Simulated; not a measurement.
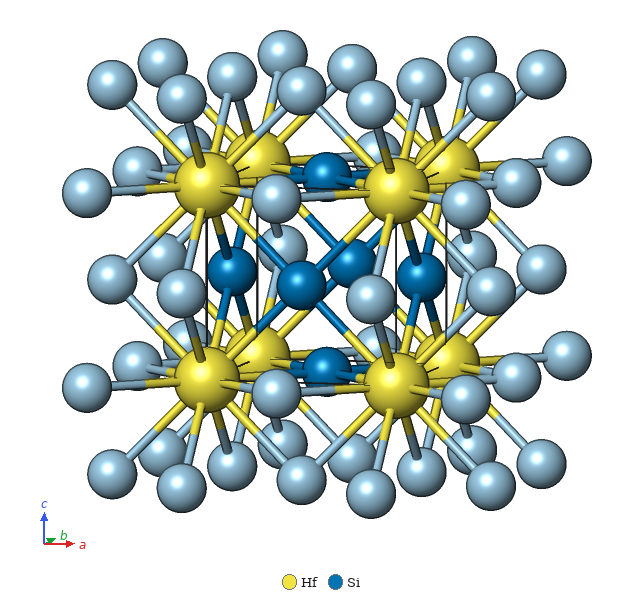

Crystal structure, ball-and-stick style, seen slightly off an axis. The edges of the conventional unit cell are marked. The first bonded neighbours in the surrounding cells are also shown, in fainter colours.

HfSi3, Cu₃Au (L1₂) type, space group Pm-3m (No. 221), a = 3.974 Å, b = 3.974 Å, c = 3.974 Å, α = 90.00°, β = 90.00°, γ = 90.00°. The cell started as a structure type filled with these elements by a generator (whether the compound takes this form wasn't checked). Earlier steps of the study may have refined or changed the cell and positions. A calculation with the program used it as input.

This one geometry was computed with an electronic-structure code (DFT, plane waves, PAW) at five levels of theory: PBEsol, PBE, LDA, PBE with spin-orbit coupling and r2SCAN.

Question: Which level gives the highest pressure at this volume, and what does that say about its equilibrium volume?

Answer: Highest: PBE (0.0 GPa) and PBE with spin-orbit coupling (-0.1 GPa), which points to the largest equilibrium volume. Lowest, with the smallest volume: LDA (-6.0 GPa). Levels within 0.5 GPa of each other can't be told apart.

Question: How does the band gap change with the level of theory?

Answer: All levels give a metal.

Question: Collect the results in a table.

Answer:
| level | cutoff (eV) | k-mesh of the run's cell | gap (eV) | pressure (GPa) |
| --- | --- | --- | --- | --- |
| PBEsol | 420 | 8×8×8 | metal | -3.7 |
| PBE | 420 | 8×8×8 | metal | 0.0 |
| LDA | 420 | 8×8×8 | metal | -6.0 |
| PBE with spin-orbit coupling | 420 | 8×8×8 | metal | -0.1 |
| r2SCAN | 500 | 8×8×8 | metal | -2.8 |

Gaps are taken on the k-mesh, the band path or extra points of each run.

Wall time of the runs with 4 atoms in the input: PBE single point, 2.1 s; PBEsol single point, 2.5 s; LDA single point, 2.5 s; r2SCAN single point, 6.3 s; PBE single point with spin-orbit coupling, 20 s. They ran on 2 threads of Arm Neoverse V1. Launch command: `dft run input.yaml --threads 2 --pin off --max-ram 2662MiB --backend cpu --events-out ev --progress --plain --runs-dir out`. Each time covers all that its run computed. The hosts were shared, so the times are rough. The program was a development build.
